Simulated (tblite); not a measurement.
# Run report: CH6NPSi, geometry relaxation (part 1 of 3)

The run: geometry relaxation of CH6NPSi, SMILES C=NP[SiH3]. Method and program: GFN2-xTB, R-SCC (tblite 0.8.0).

The geometry comes from this level: GFN2-xTB.

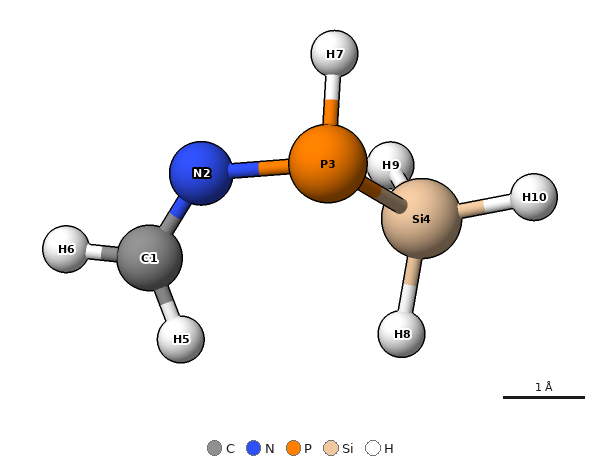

The structure as given in the input (ball-and-stick view, seen at a tilt; atoms are numbered from 1 in the order of the input). Bond lengths as drawn: C–H 1.08 to 1.09 Å, C–N 1.26 Å, H–P 1.40 Å, H–Si 1.46 to 1.47 Å, N–P 1.68 Å and P–Si 2.24 Å.

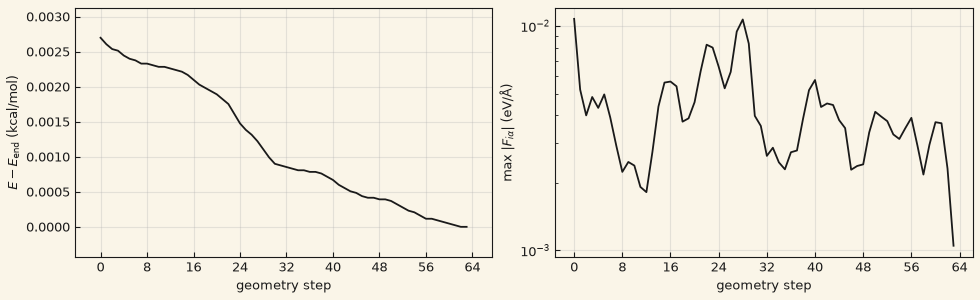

Progress of the relaxation, step by step (steps are counted from 0).

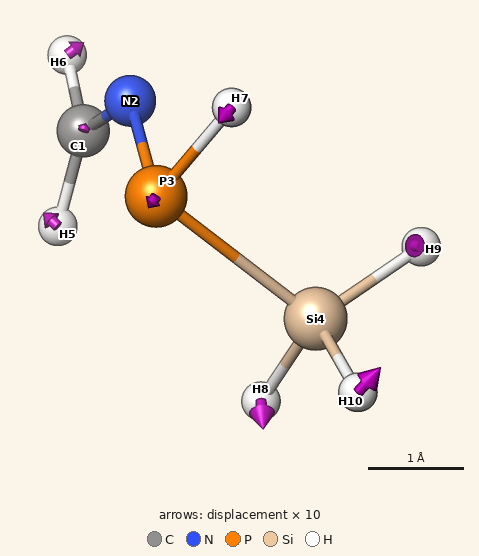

The starting structure with the displacements as pink arrows, magnified 10 times (ball-and-stick view, seen at a tilt). The two geometries are laid on each other by the best rigid fit. The largest moves after the best rigid fit, 0.038 Å, are those of H8 and H10. Largest moves by element: H 0.038 Å, P 0.016 Å, C 0.009 Å, N 0.008 Å, Si 0.003 Å. The energy falls by next to nothing (0.0 kcal/mol) in 63 geometry steps. Largest force component: 0.011 eV/Å at the start, 0.001 eV/Å at the end. (Atoms are counted from 1 in the order of the input.)

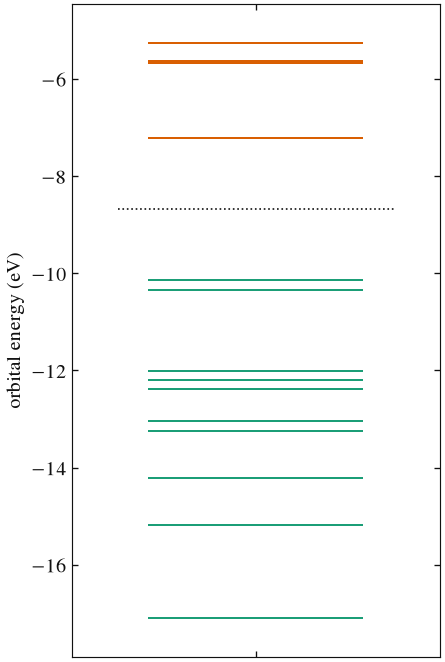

Orbital energies near the frontier; the dotted line parts filled from empty levels, and levels within 0.02 eV of each other stand side by side. Highest filled −10.14 eV, lowest empty −7.21 eV, 2.93 eV apart.

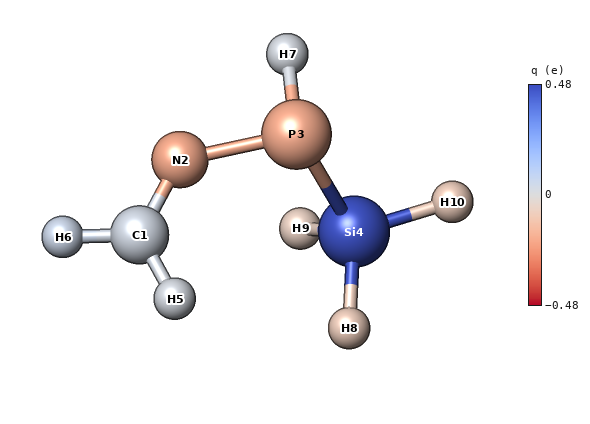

Mulliken charges, as the colour of each atom (ball-and-stick view, seen at a tilt; atoms are numbered from 1 in the order of the input). By element: C +0.03, N −0.19, P −0.19, Si +0.46 and H −0.08 to +0.05 e.

The input that produced these results follows, with the program's output.

Input (job.py)
```python
"""GFN2-xTB geometry optimisation"""
import json
import numpy as np
from tblite.interface import Calculator
from tblite.interface import symbols_to_numbers
from scipy.optimize import minimize

symbols = list(map(str, np.loadtxt("input.xyz", skiprows=2, usecols=0, dtype=str, ndmin=1)))
numbers = np.array(symbols_to_numbers(symbols))
positions = np.loadtxt("input.xyz", skiprows=2, usecols=(1, 2, 3), ndmin=2) / 0.5291772

xtb = Calculator("GFN2-xTB", numbers, positions, charge=0, uhf=0)
xtb.set("verbosity", 0)
xtb.set("accuracy", 0.01)
last, frames, energies, grads = [None], [], [], []

def fun(x):
    xtb.update(x.reshape(-1, 3))
    last[0] = xtb.singlepoint(last[0])
    return float(last[0].get('energy')), last[0].get('gradient').ravel()

def show(x):
    e, g = fun(x)
    frames.append(x.reshape(-1, 3).tolist())
    energies.append(e)
    grads.append(g.reshape(-1, 3).tolist())
    print(f"{len(energies) - 1:4d} {e:16.9f} {np.abs(g).max():12.3e} {np.linalg.norm(g):12.3e}")

print("step      energy/Eh       max grad     grad norm")
show(positions.ravel())
opt = minimize(fun, positions.ravel(), jac=True, method="BFGS", callback=show, options={"gtol": 3e-05, "maxiter": 500})
print("converged:", opt.success, "-", opt.message)
fun(opt.x)
wfn = last[0]
final = opt.x.reshape(-1, 3)
print("final geometry (angstrom)")
for s, p in zip(symbols, final * 0.529177210903):
    print(f"{s:<2} {p[0]:12.6f} {p[1]:12.6f} {p[2]:12.6f}")
print(f"E(total): {wfn.get('energy') * 27.211386:.8f} eV")
eps = np.atleast_2d(wfn.get("orbital-energies")) * 27.211386
occ = np.atleast_2d(wfn.get("orbital-occupations"))
filled = occ.sum(axis=0) if eps.shape[0] == 1 else occ[0]
homo = np.nonzero(filled > 0.5)[0].max()
print(f"HOMO {eps[0, homo]:.4f} eV")
if homo + 1 < eps.shape[1]:
    print(f"LUMO {eps[0, homo + 1]:.4f} eV, gap {eps[0, homo + 1] - eps[0, homo]:.4f} eV")
mu = wfn.get("dipole") * 2.541746
print(f"dipole: {np.linalg.norm(mu):.4f} D, components " + " ".join(f"{c:.4f}" for c in mu))
q = wfn.get("charges")
print("Charges:", " ".join(f"{s}{i + 1}={c:+.4f}" for i, (s, c) in enumerate(zip(symbols, q))))
out = {k: np.asarray(wfn.get(k)).tolist() for k in ("energy", "gradient", "charges", "dipole", "orbital-energies", "orbital-occupations")}
out.update(symbols=symbols, positions=(positions * 0.529177210903).tolist(), final=final.tolist(), frames=frames, step_energies=energies, grads=grads, success=bool(opt.success))
json.dump(out, open("results.json", "w"))
```

File input.xyz
```
10
start geometry
C     -0.676080     1.796020     0.539880
N      0.277340     1.438740    -0.204340
P      1.362580     0.187810     0.060150
Si     0.053500    -1.617470    -0.197530
H     -1.000860     1.298340     1.453310
H     -1.235470     2.675150     0.244060
H      1.854970     0.220340    -1.244950
H     -0.847340    -1.641200     0.959640
H     -0.747440    -1.594720    -1.423830
H      0.958820    -2.763020    -0.186380
```

Launched with:
```bash
python job.py
```

What the program printed
```
step      energy/Eh       max grad     grad norm
   0    -12.345603169    2.095e-04    4.662e-04
   1    -12.345603320    1.013e-04    2.535e-04
   2    -12.345603409    7.780e-05    1.956e-04
   3    -12.345603463    9.402e-05    2.054e-04
   4    -12.345603548    8.399e-05    2.087e-04
   5    -12.345603640    9.654e-05    1.993e-04
   6    -12.345603690    7.605e-05    1.622e-04
   7    -12.345603732    5.704e-05    1.295e-04
   8    -12.345603759    4.360e-05    1.270e-04
   9    -12.345603789    4.820e-05    1.294e-04
  10    -12.345603816    4.653e-05    1.172e-04
  11    -12.345603838    3.736e-05    1.023e-04
  12    -12.345603856    3.539e-05    1.086e-04
  13    -12.345603883    5.345e-05    1.409e-04
  14    -12.345603926    8.508e-05    1.873e-04
  15    -12.345603996    1.089e-04    2.331e-04
  16    -12.345604103    1.101e-04    2.643e-04
  17    -12.345604222    1.048e-04    2.525e-04
  18    -12.345604314    7.293e-05    2.088e-04
  19    -12.345604389    7.545e-05    1.870e-04
  20    -12.345604451    8.904e-05    2.044e-04
  21    -12.345604542    1.221e-04    2.519e-04
  22    -12.345604683    1.605e-04    3.137e-04
  23    -12.345604894    1.560e-04    3.570e-04
  24    -12.345605105    1.281e-04    3.279e-04
  25    -12.345605266    1.027e-04    2.651e-04
  26    -12.345605382    1.215e-04    2.512e-04
  27    -12.345605509    1.837e-04    2.866e-04
  28    -12.345605685    2.081e-04    3.318e-04
  29    -12.345605878    1.624e-04    3.121e-04
  30    -12.345606012    7.731e-05    2.188e-04
  31    -12.345606075    6.982e-05    1.537e-04
  32    -12.345606113    5.131e-05    1.384e-04
  33    -12.345606146    5.591e-05    1.300e-04
  34    -12.345606173    4.799e-05    1.059e-04
  35    -12.345606189    4.480e-05    8.551e-05
  36    -12.345606202    5.334e-05    8.994e-05
  37    -12.345606221    5.435e-05    1.195e-04
  38    -12.345606253    7.495e-05    1.615e-04
  39    -12.345606306    1.007e-04    2.043e-04
  40    -12.345606390    1.118e-04    2.365e-04
  41    -12.345606497    8.485e-05    2.344e-04
  42    -12.345606567    8.792e-05    1.960e-04
  43    -12.345606639    8.661e-05    1.717e-04
  44    -12.345606690    7.405e-05    1.753e-04
  45    -12.345606743    6.821e-05    1.622e-04
  46    -12.345606781    4.455e-05    1.216e-04
  47    -12.345606803    4.619e-05    9.651e-05
  48    -12.345606820    4.715e-05    1.047e-04
  49    -12.345606845    6.539e-05    1.341e-04
  50    -12.345606886    8.065e-05    1.681e-04
  51    -12.345606948    7.683e-05    1.914e-04
  52    -12.345607020    7.337e-05    1.905e-04
  53    -12.345607080    6.406e-05    1.787e-04
  54    -12.345607143    6.099e-05    1.785e-04
  55    -12.345607203    6.829e-05    1.775e-04
  56    -12.345607257    7.586e-05    1.525e-04
  57    -12.345607293    5.714e-05    1.209e-04
  58    -12.345607318    4.233e-05    1.156e-04
  59    -12.345607345    5.757e-05    1.326e-04
  60    -12.345607385    7.258e-05    1.533e-04
  61    -12.345607430    7.168e-05    1.412e-04
  62    -12.345607459    4.505e-05    9.068e-05
  63    -12.345607469    2.038e-05    5.493e-05
converged: True - Optimization terminated successfully.
final geometry (angstrom)
C     -0.678798     1.801039     0.532839
N      0.273841     1.432220    -0.206781
P      1.359495     0.184777     0.075588
Si     0.052429    -1.620086    -0.196014
H     -1.000919     1.320704     1.456031
H     -1.239378     2.674180     0.221527
H      1.866001     0.214278    -1.224420
H     -0.829425    -1.670904     0.974551
H     -0.767048    -1.575427    -1.409412
H      0.963823    -2.760791    -0.223899
E(total): -335.94109026 eV
HOMO -10.1447 eV
LUMO -7.2057 eV, gap 2.9390 eV
dipole: 2.0802 D, components -1.6299 -1.2859 0.1303
Charges: C1=+0.0337 N2=-0.1897 P3=-0.1868 Si4=+0.4605 H5=+0.0203 H6=+0.0508 H7=+0.0221 H8=-0.0754 H9=-0.0589 H10=-0.0765
```

Trajectory as extended XYZ (Å, eV, eV/Å), 47 of the 64 frames kept, from step=0 to step=63
```
10
Properties=species:S:1:pos:R:3:forces:R:3 step=0 energy=-335.94098
C    -0.6761    1.7960    0.5399   -0.0072  -0.0094   0.0108
N     0.2773    1.4387   -0.2043    0.0003   0.0045  -0.0042
P     1.3626    0.1878    0.0602    0.0041  -0.0052  -0.0006
Si    0.0535   -1.6175   -0.1975   -0.0074  -0.0005   0.0069
H    -1.0009    1.2983    1.4533    0.0022   0.0065  -0.0047
H    -1.2355    2.6751    0.2441    0.0018   0.0027  -0.0034
H     1.8550    0.2203   -1.2450    0.0021   0.0037  -0.0008
H    -0.8473   -1.6412    0.9596    0.0004  -0.0025  -0.0008
H    -0.7474   -1.5947   -1.4238    0.0008   0.0006  -0.0008
H     0.9588   -2.7630   -0.1864    0.0028  -0.0004  -0.0024
10
Properties=species:S:1:pos:R:3:forces:R:3 step=1 energy=-335.94098
C    -0.6762    1.7959    0.5400   -0.0012  -0.0047  -0.0003
N     0.2773    1.4388   -0.2044   -0.0031   0.0035   0.0010
P     1.3626    0.1878    0.0601    0.0022  -0.0031  -0.0010
Si    0.0534   -1.6175   -0.1975   -0.0052  -0.0012   0.0047
H    -1.0008    1.2984    1.4533    0.0006   0.0033   0.0003
H    -1.2354    2.6752    0.2440    0.0026   0.0003  -0.0021
H     1.8550    0.2204   -1.2450    0.0021   0.0034  -0.0006
H    -0.8473   -1.6412    0.9596   -0.0007  -0.0025   0.0007
H    -0.7474   -1.5947   -1.4238    0.0009   0.0006  -0.0004
H     0.9588   -2.7630   -0.1864    0.0020   0.0004  -0.0023
10
Properties=species:S:1:pos:R:3:forces:R:3 step=3 energy=-335.94098
C    -0.6763    1.7957    0.5400    0.0002   0.0016  -0.0048
N     0.2773    1.4389   -0.2044    0.0012  -0.0026   0.0015
P     1.3627    0.1876    0.0601   -0.0018   0.0008  -0.0012
Si    0.0532   -1.6175   -0.1973   -0.0004  -0.0016   0.0001
H    -1.0008    1.2986    1.4533   -0.0009   0.0003   0.0040
H    -1.2353    2.6752    0.2439    0.0019  -0.0010  -0.0009
H     1.8551    0.2205   -1.2450    0.0015   0.0028  -0.0005
H    -0.8474   -1.6413    0.9597   -0.0028  -0.0026   0.0034
H    -0.7474   -1.5947   -1.4239    0.0008   0.0005   0.0004
H     0.9589   -2.7630   -0.1865    0.0004   0.0017  -0.0020
10
Properties=species:S:1:pos:R:3:forces:R:3 step=4 energy=-335.94099
C    -0.6764    1.7957    0.5400    0.0020   0.0014  -0.0032
N     0.2773    1.4389   -0.2044    0.0017  -0.0043   0.0014
P     1.3627    0.1876    0.0600   -0.0029   0.0016  -0.0008
Si    0.0531   -1.6176   -0.1971    0.0018  -0.0010  -0.0016
H    -1.0008    1.2987    1.4534   -0.0010   0.0002   0.0028
H    -1.2352    2.6752    0.2439    0.0003   0.0001  -0.0012
H     1.8552    0.2207   -1.2450    0.0010   0.0022  -0.0003
H    -0.8475   -1.6415    0.9598   -0.0032  -0.0025   0.0040
H    -0.7473   -1.5947   -1.4239    0.0004   0.0004   0.0007
H     0.9590   -2.7630   -0.1866   -0.0002   0.0019  -0.0017
10
Properties=species:S:1:pos:R:3:forces:R:3 step=5 energy=-335.94099
C    -0.6764    1.7956    0.5398    0.0036   0.0008   0.0003
N     0.2773    1.4388   -0.2043    0.0010  -0.0050   0.0008
P     1.3627    0.1875    0.0600   -0.0029   0.0013  -0.0001
Si    0.0529   -1.6177   -0.1970    0.0033   0.0002  -0.0025
H    -1.0008    1.2988    1.4535   -0.0007   0.0006   0.0001
H    -1.2351    2.6751    0.2437   -0.0013   0.0012  -0.0016
H     1.8553    0.2210   -1.2451    0.0003   0.0014   0.0001
H    -0.8476   -1.6417    0.9600   -0.0026  -0.0024   0.0033
H    -0.7473   -1.5946   -1.4239   -0.0001   0.0003   0.0010
H     0.9591   -2.7628   -0.1868   -0.0005   0.0016  -0.0012
10
Properties=species:S:1:pos:R:3:forces:R:3 step=7 energy=-335.94099
C    -0.6764    1.7955    0.5398    0.0020   0.0018   0.0029
N     0.2774    1.4386   -0.2043   -0.0016  -0.0019  -0.0004
P     1.3626    0.1875    0.0599    0.0006  -0.0013   0.0008
Si    0.0528   -1.6178   -0.1969    0.0008   0.0014   0.0000
H    -1.0009    1.2990    1.4537   -0.0002   0.0013  -0.0022
H    -1.2349    2.6752    0.2435   -0.0009   0.0003  -0.0013
H     1.8555    0.2213   -1.2451   -0.0004   0.0004   0.0007
H    -0.8479   -1.6420    0.9603    0.0004  -0.0022  -0.0003
H    -0.7472   -1.5945   -1.4238   -0.0009   0.0002   0.0008
H     0.9591   -2.7627   -0.1870    0.0002   0.0002  -0.0008
10
Properties=species:S:1:pos:R:3:forces:R:3 step=8 energy=-335.94099
C    -0.6764    1.7956    0.5398    0.0008   0.0022   0.0022
N     0.2773    1.4385   -0.2043   -0.0020  -0.0004  -0.0006
P     1.3626    0.1874    0.0599    0.0017  -0.0018   0.0010
Si    0.0528   -1.6178   -0.1969   -0.0006   0.0011   0.0011
H    -1.0009    1.2991    1.4537   -0.0001   0.0012  -0.0016
H    -1.2349    2.6752    0.2435   -0.0002  -0.0004  -0.0010
H     1.8555    0.2213   -1.2451   -0.0005   0.0001   0.0008
H    -0.8479   -1.6421    0.9604    0.0015  -0.0020  -0.0016
H    -0.7472   -1.5945   -1.4238   -0.0010   0.0002   0.0006
H     0.9592   -2.7626   -0.1871    0.0005  -0.0002  -0.0008
```

Run time: the tblite run behind this (10 atoms in its input) needed 2 s of wall time on one thread of Intel Xeon at 2.5 GHz (Skylake/Cascade Lake). The host was shared with other jobs, which can slow a run.
